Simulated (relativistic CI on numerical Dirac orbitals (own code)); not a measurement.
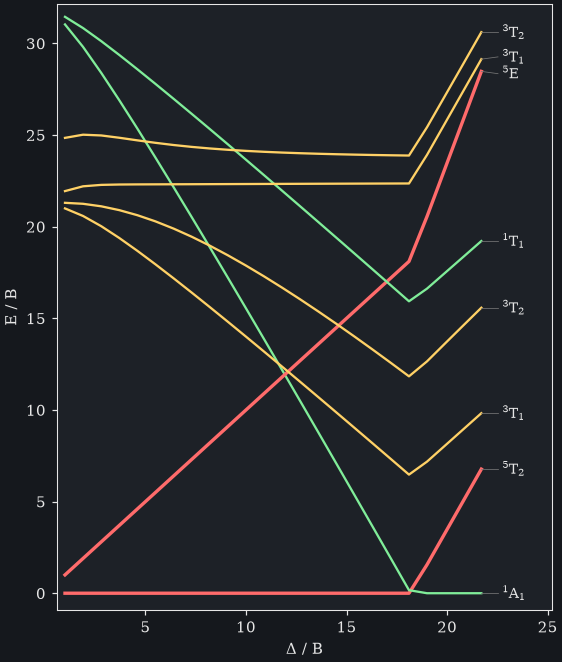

Energies of the terms of d⁴ in a tetrahedral field as Δ is swept, with B = 870 cm⁻¹, C = 3,750 cm⁻¹. Parametric ligand-field model of a d shell (Racah B and C, crystal field, no spin-orbit coupling), computed by exact diagonalisation. Parity subscripts are left off.

Question: Describe the ground state along the sweep.

Answer: The ground state changes: ⁵T₂ from Δ/B = 1.00, then ¹A₁ from Δ/B = 19.0. This is a change of spin, from S = 2.0 to S = 0.0, between Δ/B = 18.1 and Δ/B = 19.0. At Δ/B = 14.5 the lowest spin-allowed transitions from ⁵T₂ go to ⁵E at 12,600 cm⁻¹ (792 nm).
